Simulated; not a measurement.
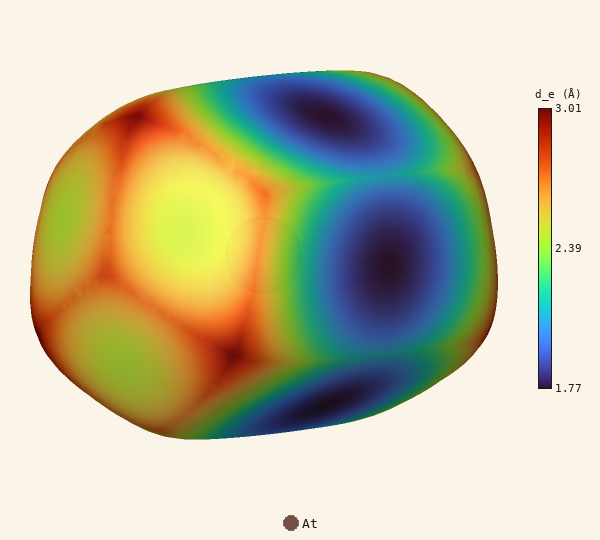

Hirshfeld surface computed for one At atom in At (P6_3/mmc), coloured by d_e.

The surface is where the fragment's share of the procrystal density (the sum of the densities of spherically averaged neutral Hartree-Fock atoms) equals one half. d_i and d_e are the distances from the surface to the nearest nucleus inside and outside. From Rb on the atoms have core potentials, so only their outer electrons count.

Source of the atomic positions: coordinates from a relaxation at fixed volume with the program, DFT r2SCAN, scalar-relativistic, plane waves, PAW; the starting structure was generated, so it need not be a known form of this composition.

```
At
1.0
     3.52543    0.00000    0.00000
    -1.76272    3.05311    0.00000
     0.00000    0.00000    8.83466
At
2
Direct
  0.33333 0.66667 0.75000
  0.66667 0.33333 0.25000
```

Question: What is the shortest distance from the fragment to an atom outside it?

Answer: At–At, 3.53 Å.

Question: How is the surface shared among contacts (nearest atom inside ··· nearest atom outside)?

Answer: At···At 100 %. The surface faces 12 neighbours with more than 2 % of its area each: 12 At.

Question: Give the size and shape of the surface.

Answer: It encloses about 42.8 Å³, has an area of about 62 Å² and a globularity of 0.95 (1 for a sphere).

Time and hardware: a run of the r2SCAN fixed-volume relaxation behind this (2 atoms in its input) took 1.8 min (wall time) on 2 threads of Arm Neoverse N1, with a peak memory of 0.93 GiB. The command was `dft run input.yaml --threads 2 --pin off --max-ram 3072MiB --backend cpu --events-out ev --progress --plain --runs-dir out`. The host was shared, so the time is rough. The program was a development build.
